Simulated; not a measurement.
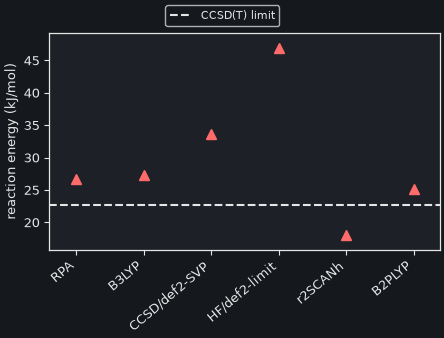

Electronic reaction energy of BSiH₄O₂F (BO[SiH](O)F) + CH₅NS (NCS) → CH₆BNS (BSCN) + SiH₃O₂F (O[SiH](O)F) (SMILES in brackets) at several levels (functionals in def2-TZVPP unless a basis is named), isolated molecules at PBE0-D4 triple-zeta geometries, minima by their frequencies, no zero-point or thermal terms. The line is frozen-core CCSD(T) at the basis limit (MP2 extrapolated from triple and quadruple zeta, plus CCSD(T) less MP2 in a smaller set). RPA and B2PLYP hold a correlation term that converges slowly with the basis, so part of the distance to the limit is basis error. No dispersion term is added to B2PLYP. The distance of CCSD/def2-SVP to the limit includes basis error.

What do zero-point energy and temperature add?

Answer. Zero-point change 5.1 kJ/mol; at 298.15 K and 1 bar the CCSD(T) limit plus thermal terms gives an enthalpy of reaction of 26.5 and a free energy of 30.4 kJ/mol (harmonic PBE0-D4 modes, ideal gas).

Give the values.

Answer.
```
        level  kJ/mol  less CCSD(T) limit
          RPA    26.7                 4.1
        B3LYP    27.3                 4.6
CCSD/def2-SVP    33.6                11.0
HF/def2-limit    46.9                24.3
      r2SCANh    18.1                −4.6
       B2PLYP    25.2                 2.6
CCSD(T) limit    22.7                 0.0
```

Known limits of this run: one conformer of each flexible molecule.
